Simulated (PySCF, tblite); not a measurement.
# CH₅BrFN, a complex of two parts: infrared bands, NMR shifts, interaction energy and spin-spin couplings, part 2 of 3

tblite 0.8.0 and PySCF 2.14.0. Atoms count from 0, parts from 1. Earlier steps stand in the parts before.

## (6) Interaction energy: PBE0-D3(BJ)/def2-TZVP

What the job is given:

```
{"job": {"kind": "inter", "xc": "PBE0", "basis": "def2-TZVP", "disp": "d3bj", "pairs": false}, "charge": 0, "multiplicity": 1, "parts": [{"atoms": "0-1", "charge": 0, "multiplicity": 1}, {"atoms": "2-8", "charge": 0, "multiplicity": 1}]}
Br    -0.253490    -0.209688     0.344939
F     -1.176528     1.189584    -0.248160
C     -4.206806     0.003360     0.286053
N     -3.393729    -0.632211    -0.728329
H     -4.537309    -0.741768     1.027645
H     -3.595503     0.741856     0.826473
H     -5.114307     0.530099    -0.077025
H     -3.946308    -1.279481    -1.285874
H     -3.022364     0.065664    -1.368307
```

Method: PBE0-D3(BJ)/def2-TZVP interaction energy, counterpoise and uncorrected, gas phase.

Standard output:

```text
part 1, own basis, geometry of the cluster
coarse grid: 12632 points
cycle   1  E = -2673.5436243464  dE = -9.328e-01  |g| = 5.443e-01  |ddm| = 1.452e+00
cycle   2  E = -2673.4339900668  dE =  1.096e-01  |g| = 9.684e-01  |ddm| = 7.415e-01
cycle   3  E = -2673.5815926183  dE = -1.476e-01  |g| = 1.338e-01  |ddm| = 5.150e-01
cycle   4  E = -2673.5842600851  dE = -2.667e-03  |g| = 1.992e-02  |ddm| = 7.185e-02
cycle   5  E = -2673.5843113649  dE = -5.128e-05  |g| = 2.438e-03  |ddm| = 1.148e-02
cycle   6  E = -2673.5843123325  dE = -9.676e-07  |g| = 4.761e-04  |ddm| = 1.951e-03
final grid: 24680 points
cycle   7  E = -2673.5843888631  dE =  2.711e-08  |g| = 9.243e-04  |ddm| = 8.439e-04
cycle   8  E = -2673.5843884148  dE =  4.483e-07  |g| = 1.879e-03  |ddm| = 1.422e-03
cycle   9  E = -2673.5843890251  dE = -6.102e-07  |g| = 7.861e-05  |ddm| = 9.001e-04
cycle  10  E = -2673.5843890265  dE = -1.492e-09  |g| = 5.031e-06  |ddm| = 5.816e-05
cycle  11  E = -2673.5843890266  dE = -1.091e-11  |g| = 1.777e-06  |ddm| = 4.321e-06
converged SCF energy = -2673.5843890266

part 2, own basis, geometry of the cluster
coarse grid: 5248 points
cycle   1  E = -95.7567121295  dE = -2.242e-02  |g| = 3.380e-01  |ddm| = 1.592e+00
cycle   2  E = -95.7428600377  dE =  1.385e-02  |g| = 4.337e-01  |ddm| = 5.362e-01
cycle   3  E = -95.7838805527  dE = -4.102e-02  |g| = 3.089e-02  |ddm| = 2.914e-01
cycle   4  E = -95.7840372176  dE = -1.567e-04  |g| = 1.322e-02  |ddm| = 2.208e-02
cycle   5  E = -95.7840722704  dE = -3.505e-05  |g| = 3.392e-03  |ddm| = 8.037e-03
cycle   6  E = -95.7840748442  dE = -2.574e-06  |g| = 2.797e-04  |ddm| = 2.015e-03
final grid: 49064 points
cycle   7  E = -95.7770418587  dE = -2.242e-05  |g| = 6.260e-03  |ddm| = 2.020e-02
cycle   8  E = -95.7770374014  dE =  4.457e-06  |g| = 7.714e-03  |ddm| = 8.543e-03
cycle   9  E = -95.7770506174  dE = -1.322e-05  |g| = 4.882e-04  |ddm| = 4.723e-03
cycle  10  E = -95.7770506604  dE = -4.298e-08  |g| = 1.867e-04  |ddm| = 3.353e-04
cycle  11  E = -95.7770506675  dE = -7.148e-09  |g| = 2.360e-05  |ddm| = 9.800e-05
cycle  12  E = -95.7770506676  dE = -1.327e-10  |g| = 2.727e-06  |ddm| = 2.537e-05
converged SCF energy = -95.7770506676

part 1, own basis, relaxed alone
coarse grid: 12632 points
cycle   1  E = -2673.5443179668  dE = -9.274e-01  |g| = 5.424e-01  |ddm| = 1.454e+00
cycle   2  E = -2673.4388038215  dE =  1.055e-01  |g| = 9.558e-01  |ddm| = 7.328e-01
cycle   3  E = -2673.5817782761  dE = -1.430e-01  |g| = 1.333e-01  |ddm| = 5.079e-01
cycle   4  E = -2673.5844292021  dE = -2.651e-03  |g| = 1.960e-02  |ddm| = 7.143e-02
cycle   5  E = -2673.5844789026  dE = -4.970e-05  |g| = 2.391e-03  |ddm| = 1.140e-02
cycle   6  E = -2673.5844798258  dE = -9.232e-07  |g| = 4.576e-04  |ddm| = 1.915e-03
final grid: 24680 points
cycle   7  E = -2673.5845101459  dE =  4.410e-08  |g| = 8.847e-04  |ddm| = 7.937e-04
cycle   8  E = -2673.5845097404  dE =  4.055e-07  |g| = 1.792e-03  |ddm| = 1.358e-03
cycle   9  E = -2673.5845102942  dE = -5.538e-07  |g| = 7.360e-05  |ddm| = 8.562e-04
cycle  10  E = -2673.5845102955  dE = -1.311e-09  |g| = 4.836e-06  |ddm| = 5.440e-05
cycle  11  E = -2673.5845102955  dE =  1.000e-11  |g| = 1.547e-06  |ddm| = 4.307e-06
converged SCF energy = -2673.5845102955

part 2, own basis, relaxed alone
coarse grid: 5248 points
cycle   1  E = -95.7569031284  dE = -2.286e-02  |g| = 3.371e-01  |ddm| = 1.591e+00
cycle   2  E = -95.7431298740  dE =  1.377e-02  |g| = 4.326e-01  |ddm| = 5.345e-01
cycle   3  E = -95.7839592321  dE = -4.083e-02  |g| = 3.096e-02  |ddm| = 2.905e-01
cycle   4  E = -95.7841171048  dE = -1.579e-04  |g| = 1.312e-02  |ddm| = 2.202e-02
cycle   5  E = -95.7841515326  dE = -3.443e-05  |g| = 3.418e-03  |ddm| = 8.003e-03
cycle   6  E = -95.7841541455  dE = -2.613e-06  |g| = 2.821e-04  |ddm| = 2.023e-03
final grid: 49064 points
cycle   7  E = -95.7770379065  dE = -2.331e-05  |g| = 6.251e-03  |ddm| = 2.070e-02
cycle   8  E = -95.7770333375  dE =  4.569e-06  |g| = 7.742e-03  |ddm| = 8.436e-03
cycle   9  E = -95.7770466179  dE = -1.328e-05  |g| = 4.848e-04  |ddm| = 4.738e-03
cycle  10  E = -95.7770466602  dE = -4.225e-08  |g| = 1.841e-04  |ddm| = 3.282e-04
cycle  11  E = -95.7770466672  dE = -7.015e-09  |g| = 2.372e-05  |ddm| = 9.726e-05
cycle  12  E = -95.7770466673  dE = -1.346e-10  |g| = 2.723e-06  |ddm| = 2.495e-05
converged SCF energy = -95.7770466673

cluster
final grid: 73744 points
cycle   1  E = -2769.3623871653  dE = -2.086e-03  |g| = 2.341e-02  |ddm| = 2.425e-01
cycle   2  E = -2769.3623664269  dE =  2.074e-05  |g| = 3.105e-02  |ddm| = 4.592e-02
cycle   3  E = -2769.3625445609  dE = -1.781e-04  |g| = 7.146e-03  |ddm| = 2.031e-02
cycle   4  E = -2769.3625534894  dE = -8.928e-06  |g| = 1.936e-03  |ddm| = 5.159e-03
cycle   5  E = -2769.3625546147  dE = -1.125e-06  |g| = 8.896e-04  |ddm| = 2.795e-03
cycle   6  E = -2769.3625549091  dE = -2.944e-07  |g| = 2.301e-04  |ddm| = 1.626e-03
cycle   7  E = -2769.3625549290  dE = -1.988e-08  |g| = 4.522e-05  |ddm| = 4.522e-04
cycle   8  E = -2769.3625549301  dE = -1.171e-09  |g| = 2.128e-05  |ddm| = 1.408e-04
cycle   9  E = -2769.3625549303  dE = -1.228e-10  |g| = 4.630e-06  |ddm| = 2.999e-05
converged SCF energy = -2769.3625549303

part 1 in the basis of the cluster
final grid: 73744 points
cycle   1  E = -2673.5849803941  dE = -5.930e-04  |g| = 3.842e-03  |ddm| = 1.773e-01
cycle   2  E = -2673.5849799703  dE =  4.238e-07  |g| = 5.926e-03  |ddm| = 1.094e-02
cycle   3  E = -2673.5849855381  dE = -5.568e-06  |g| = 9.018e-04  |ddm| = 3.217e-03
cycle   4  E = -2673.5849856791  dE = -1.409e-07  |g| = 2.963e-04  |ddm| = 8.465e-04
cycle   5  E = -2673.5849856876  dE = -8.507e-09  |g| = 1.813e-05  |ddm| = 1.814e-04
cycle   6  E = -2673.5849856876  dE = -7.140e-11  |g| = 5.182e-06  |ddm| = 2.560e-05
converged SCF energy = -2673.5849856876

part 2 in the basis of the cluster
final grid: 73744 points
cycle   1  E = -95.7773348273  dE = -2.852e-04  |g| = 2.261e-03  |ddm| = 8.792e-02
cycle   2  E = -95.7773369553  dE = -2.128e-06  |g| = 2.050e-03  |ddm| = 5.578e-03
cycle   3  E = -95.7773377776  dE = -8.223e-07  |g| = 5.676e-04  |ddm| = 1.483e-03
cycle   4  E = -95.7773378489  dE = -7.130e-08  |g| = 6.016e-05  |ddm| = 4.628e-04
cycle   5  E = -95.7773378498  dE = -8.783e-10  |g| = 1.554e-05  |ddm| = 4.921e-05
converged SCF energy = -95.7773378498

Interaction energy (kcal/mol)
  counterpoise       -1.287
  uncorrected        -1.843
  dispersion part    -1.142
  deformation         0.073
  binding            -1.213

Decomposition of the uncorrected value (kcal/mol)
  electrostatic      -2.475
  Pauli               3.188
  orbital            -1.414
  dispersion         -1.142

Charge of each part in the cluster: -0.007 0.007
```

It took 26 s on 1 thread of Intel Xeon Platinum 8259CL at 2.50GHz, shared host; peak memory 0.6 GiB.

Contacts at this geometry (a selection, picked against the atoms' radii; other short pairs can be missing):

| atoms | distance (Å) | kind (by distance and angle) | angle (°) |
| --- | --- | --- | --- |
| F1···H8 | 2.43 | inside the van der Waals sum | – |

The decomposition goes in steps from the parts' own densities: electrostatics between them unchanged, then the rise on making their orbitals orthogonal (called Pauli here; it holds the exchange-correlation between the parts too, so it can be small or negative at long range), then orbital relaxation, then the dispersion term. Charges of the parts share the cluster's density out in proportion to the parts' own densities.

The SCF energies in the log hold no dispersion term; the tabulated energies do.

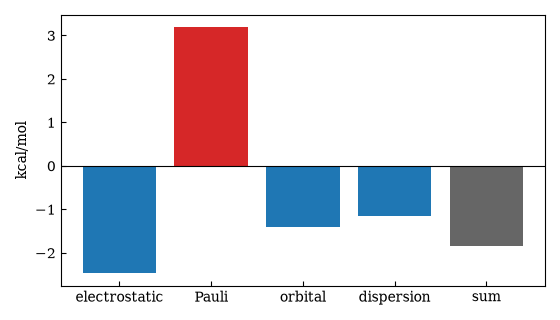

The terms of the uncorrected interaction energy.

The parts:

```csv
part,SMILES,deformation (kcal/mol),HOMO alone (eV),charge in the cluster (e)
1,FBr,0.08,-8.90,-0.007
2,CN,0.00,-6.82,0.007
```

## (7) J couplings: B3LYP/pcSseg-1+pcJ-1

What the job is given:

```
{"job": {"kind": "j", "xc": "B3LYP", "basis": "pcJ-1"}, "charge": 0, "multiplicity": 1, "parts": [{"atoms": "0-1", "charge": 0, "multiplicity": 1}, {"atoms": "2-8", "charge": 0, "multiplicity": 1}]}
Br    -0.253490    -0.209688     0.344939
F     -1.176528     1.189584    -0.248160
C     -4.206806     0.003360     0.286053
N     -3.393729    -0.632211    -0.728329
H     -4.537309    -0.741768     1.027645
H     -3.595503     0.741856     0.826473
H     -5.114307     0.530099    -0.077025
H     -3.946308    -1.279481    -1.285874
H     -3.022364     0.065664    -1.368307
```

Method: B3LYP/pcJ-1 Br:pcSseg-1 indirect spin-spin coupling, non-relativistic, gas phase.

Standard output:

```text
coarse grid: 35296 points
cycle   1  E = -2769.4753732065  dE = -1.088e+00  |g| = 9.701e-01  |ddm| = 2.320e+00
cycle   2  E = -2769.3069413113  dE =  1.684e-01  |g| = 1.263e+00  |ddm| = 1.188e+00
cycle   3  E = -2769.5363426716  dE = -2.294e-01  |g| = 3.670e-01  |ddm| = 9.259e-01
cycle   4  E = -2769.5573659864  dE = -2.102e-02  |g| = 1.004e-01  |ddm| = 2.287e-01
cycle   5  E = -2769.5589152672  dE = -1.549e-03  |g| = 2.642e-02  |ddm| = 7.388e-02
cycle   6  E = -2769.5590411797  dE = -1.259e-04  |g| = 6.703e-03  |ddm| = 2.031e-02
cycle   7  E = -2769.5590480780  dE = -6.898e-06  |g| = 1.341e-03  |ddm| = 5.421e-03
final grid: 73744 points
cycle   8  E = -2769.5590326479  dE =  7.987e-08  |g| = 1.658e-03  |ddm| = 2.101e-03
cycle   9  E = -2769.5590322186  dE =  4.293e-07  |g| = 2.223e-03  |ddm| = 2.161e-03
cycle  10  E = -2769.5590332304  dE = -1.012e-06  |g| = 3.367e-04  |ddm| = 1.266e-03
cycle  11  E = -2769.5590332495  dE = -1.913e-08  |g| = 2.972e-05  |ddm| = 1.942e-04
cycle  12  E = -2769.5590332497  dE = -1.987e-10  |g| = 1.087e-05  |ddm| = 3.282e-05
converged SCF energy = -2769.5590332497

Indirect spin-spin couplings (Hz)
  i      j    bonds     total        FC       PSO       DSO        SD
  1 F    2 C   99     -0.191    -0.564     0.033     0.190     0.150
  1 F    3 N   99    -19.538   -20.673     2.234    -0.127    -0.972
  1 F    4 H   99      1.067     1.007     0.272    -0.380     0.168
  1 F    6 H   99      1.541     1.780    -0.443    -0.028     0.232
  1 F    7 H   99      5.247     5.465     0.471    -0.933     0.243
  1 F    8 H   99     -0.378     0.003    -4.709     2.708     1.619
  2 C    3 N    1     -4.871    -4.031    -0.078    -0.064    -0.699
  2 C    4 H    1    139.109   137.501     0.825     0.653     0.130
  2 C    5 H    1    139.779   138.179     0.729     0.725     0.146
  2 C    6 H    1    133.596   131.949     0.882     0.648     0.117
  2 C    7 H    2     -2.506    -2.644     0.547    -0.482     0.073
  2 C    8 H    2     -2.953    -3.114     0.488    -0.390     0.063
  3 N    4 H    2     -3.592    -3.445    -0.245     0.100    -0.002
  3 N    5 H    2     -2.550    -2.371    -0.248     0.071    -0.001
  3 N    6 H    2      0.956     1.038    -0.272     0.162     0.029
  3 N    7 H    1    -65.085   -61.625    -2.990    -0.260    -0.210
  3 N    8 H    1    -67.116   -63.842    -2.755    -0.306    -0.213
  4 H    5 H    2    -15.360   -15.879     2.416    -2.197     0.300
  4 H    6 H    2    -10.299   -10.733     2.570    -2.451     0.313
  4 H    7 H    3      2.386     2.363     1.031    -1.072     0.064
  4 H    8 H    3     19.225    19.192     3.555    -3.501    -0.020
  5 H    6 H    2    -11.284   -11.797     2.456    -2.253     0.310
  5 H    7 H    3     19.076    19.050     3.612    -3.570    -0.016
  5 H    8 H    3      4.485     4.192     0.427    -0.248     0.114
  6 H    7 H    3      3.374     3.403     0.871    -0.986     0.086
  6 H    8 H    3      1.993     1.974     0.918    -0.955     0.056
  7 H    8 H    2     -8.858   -10.337     4.961    -4.002     0.521

== part 1 alone, relaxed ==
coarse grid: 12632 points
cycle   1  E = -2673.6344616792  dE = -1.067e+00  |g| = 9.039e-01  |ddm| = 1.524e+00
cycle   2  E = -2673.4798802178  dE =  1.546e-01  |g| = 1.200e+00  |ddm| = 9.531e-01
cycle   3  E = -2673.6656551961  dE = -1.858e-01  |g| = 3.777e-01  |ddm| = 8.104e-01
cycle   4  E = -2673.6888192775  dE = -2.316e-02  |g| = 5.804e-02  |ddm| = 2.060e-01
cycle   5  E = -2673.6891191660  dE = -2.999e-04  |g| = 7.009e-03  |ddm| = 3.958e-02
cycle   6  E = -2673.6891246232  dE = -5.457e-06  |g| = 9.975e-04  |ddm| = 7.905e-03
final grid: 24680 points
cycle   7  E = -2673.6890610395  dE =  1.727e-07  |g| = 1.508e-03  |ddm| = 1.604e-03
cycle   8  E = -2673.6890600896  dE =  9.500e-07  |g| = 2.840e-03  |ddm| = 2.176e-03
cycle   9  E = -2673.6890613747  dE = -1.285e-06  |g| = 3.122e-04  |ddm| = 1.478e-03
cycle  10  E = -2673.6890613836  dE = -8.870e-09  |g| = 9.787e-06  |ddm| = 1.890e-04
cycle  11  E = -2673.6890613836  dE = -1.410e-11  |g| = 1.030e-06  |ddm| = 1.202e-05
converged SCF energy = -2673.6890613836

Indirect spin-spin couplings (Hz)
  i      j    bonds     total        FC       PSO       DSO        SD

== part 2 alone, relaxed ==
coarse grid: 5248 points
cycle   1  E = -95.8212376971  dE = -2.807e-02  |g| = 3.786e-01  |ddm| = 1.740e+00
cycle   2  E = -95.7995123859  dE =  2.173e-02  |g| = 5.025e-01  |ddm| = 6.503e-01
cycle   3  E = -95.8541629423  dE = -5.465e-02  |g| = 3.491e-02  |ddm| = 3.581e-01
cycle   4  E = -95.8543372710  dE = -1.743e-04  |g| = 1.569e-02  |ddm| = 2.694e-02
cycle   5  E = -95.8543852929  dE = -4.802e-05  |g| = 4.406e-03  |ddm| = 1.066e-02
cycle   6  E = -95.8543894838  dE = -4.191e-06  |g| = 2.299e-04  |ddm| = 2.593e-03
final grid: 49064 points
cycle   7  E = -95.8676564293  dE = -3.068e-05  |g| = 4.750e-03  |ddm| = 8.473e-03
cycle   8  E = -95.8676529446  dE =  3.485e-06  |g| = 6.240e-03  |ddm| = 7.164e-03
cycle   9  E = -95.8676616231  dE = -8.679e-06  |g| = 3.357e-04  |ddm| = 4.082e-03
cycle  10  E = -95.8676616310  dE = -7.932e-09  |g| = 2.666e-04  |ddm| = 3.078e-04
cycle  11  E = -95.8676616454  dE = -1.435e-08  |g| = 1.791e-05  |ddm| = 1.450e-04
cycle  12  E = -95.8676616455  dE = -5.929e-11  |g| = 1.636e-06  |ddm| = 1.320e-05
converged SCF energy = -95.8676616455

Indirect spin-spin couplings (Hz)
  i      j    bonds     total        FC       PSO       DSO        SD
  0 C    1 N    1     -4.511    -3.677    -0.091    -0.047    -0.697
  0 C    2 H    1    138.763   137.211     0.862     0.556     0.134
  0 C    3 H    1    138.776   137.224     0.862     0.556     0.134
  0 C    4 H    1    133.231   131.625     0.924     0.563     0.119
  0 C    5 H    2     -2.810    -2.891     0.579    -0.566     0.068
  0 C    6 H    2     -2.809    -2.890     0.579    -0.566     0.068
  1 N    2 H    2     -3.408    -3.282    -0.274     0.148     0.001
  1 N    3 H    2     -3.414    -3.289    -0.274     0.148     0.001
  1 N    4 H    2      0.405     0.460    -0.287     0.206     0.026
  1 N    5 H    1    -64.391   -60.998    -2.995    -0.198    -0.199
  1 N    6 H    1    -64.389   -60.996    -2.996    -0.198    -0.199
  2 H    3 H    2    -15.929   -16.210     2.610    -2.639     0.310
  2 H    4 H    2    -10.910   -11.219     2.665    -2.672     0.316
  2 H    5 H    3      3.157     3.259     1.010    -1.194     0.082
  2 H    6 H    3     19.405    19.589     3.784    -3.949    -0.018
  3 H    4 H    2    -10.905   -11.214     2.665    -2.672     0.316
  3 H    5 H    3     19.406    19.590     3.784    -3.949    -0.018
  3 H    6 H    3      3.145     3.247     1.011    -1.196     0.082
  4 H    5 H    3      2.547     2.725     1.054    -1.304     0.072
  4 H    6 H    3      2.559     2.737     1.052    -1.303     0.072
  5 H    6 H    2     -9.953   -11.160     5.192    -4.524     0.540
```

It took 47 s on 1 thread of Intel Xeon Platinum 8259CL at 2.50GHz, shared host; peak memory 0.79 GiB.

A choice of the couplings up to four bonds, sorted by the number of bonds; isotopes 13C, 19F, 1H, 15N:

| pair | bonds | J (Hz) | Fermi contact (Hz) | dihedral (°) |
| --- | --- | --- | --- | --- |
| C2–H5 | 1 | 139.8 | 138.2 | – |
| C2–H4 | 1 | 139.1 | 137.5 | – |
| C2–H6 | 1 | 133.6 | 131.9 | – |
| N3–H8 | 1 | -67.1 | -63.8 | – |
| N3–H7 | 1 | -65.1 | -61.6 | – |
| C2–N3 | 1 | -4.9 | -4.0 | – |
| H4–H5 | 2 | -15.4 | -15.9 | – |
| H5–H6 | 2 | -11.3 | -11.8 | – |
| H4–H6 | 2 | -10.3 | -10.7 | – |
| H7–H8 | 2 | -8.9 | -10.3 | – |
| N3–H4 | 2 | -3.6 | -3.4 | – |
| C2–H8 | 2 | -3.0 | -3.1 | – |
| N3–H5 | 2 | -2.5 | -2.4 | – |
| C2–H7 | 2 | -2.5 | -2.6 | – |
| H4–H8 | 3 | 19.2 | 19.2 | -175 |
| H5–H7 | 3 | 19.1 | 19.1 | -176 |
| H5–H8 | 3 | 4.5 | 4.2 | -58 |
| H6–H7 | 3 | 3.4 | 3.4 | -55 |
| H4–H7 | 3 | 2.4 | 2.4 | 67 |
| H6–H8 | 3 | 2.0 | 2.0 | 63 |

The response was solved for the nuclei of C, F, H, N alone, so couplings that need other nuclei can be missing.

Quadrupole couplings from the field gradients of the same density:

| atom | isotope | eQq/h (MHz) | η |
| --- | --- | --- | --- |
| Br0 | 79Br | 1131.3 | 0.03 |
| N3 | 14N | -5.535 | 0.14 |

What binding changes (parts relaxed alone, same level, their own basis):

```csv
pair,alone (Hz),in the cluster,change (Hz)
N3–H8,-64.4,-67.1,-2.7
H5–H8,3.1,4.5,+1.3
H7–H8,-10.0,-8.9,+1.1
C2–H5,138.8,139.8,+1.0
N3–H5,-3.4,-2.5,+0.9
H6–H7,2.5,3.4,+0.8
```

(Part 2 of 3 ends here.)
